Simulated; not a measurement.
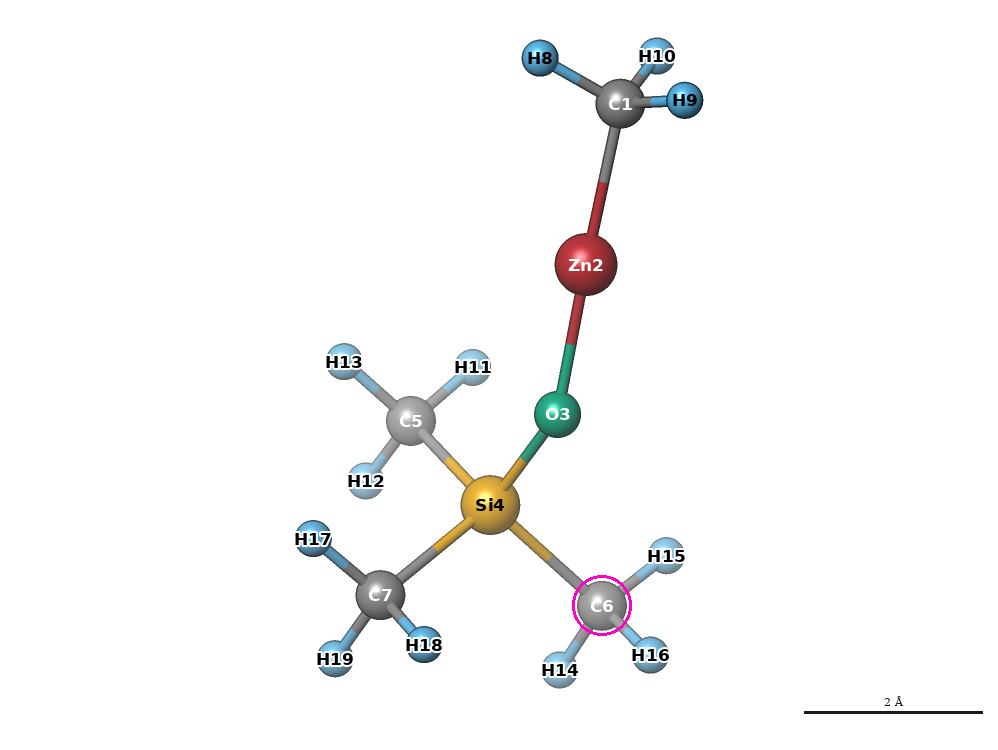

Orthographic view. Distant atoms are faded towards the background colour. Computed geometry: PBE0-D4/def2-TZVP optimisation. No frequency run is at hand to confirm it as a minimum.

**Name the neighbours of the circled atom.**

The circled atom is C6; it is bonded to Si4, H14, H15, H16.

**What is the shortest path along bonds from the circled atom to H9?**

C6–Si4–O3–Zn2–C1–H9, 5 bonds; through space the two are 6.75 Å apart.

**Of C7 and H18, which is nearer the viewer?**

H18; the bond to C7 points away from the viewer, so it looks shorter than its 1.09 Å.

**Which atom is nearest the viewer?**

H9, 2.4 Å in front of the mean position.

Timing: the PBE0-D4/def2-TZVP relaxation behind this (19 atoms in its input) took 57 s on one NVIDIA H100 GPU, with 2 threads (processor not recorded). The GPU was shared, and the program was a development build.
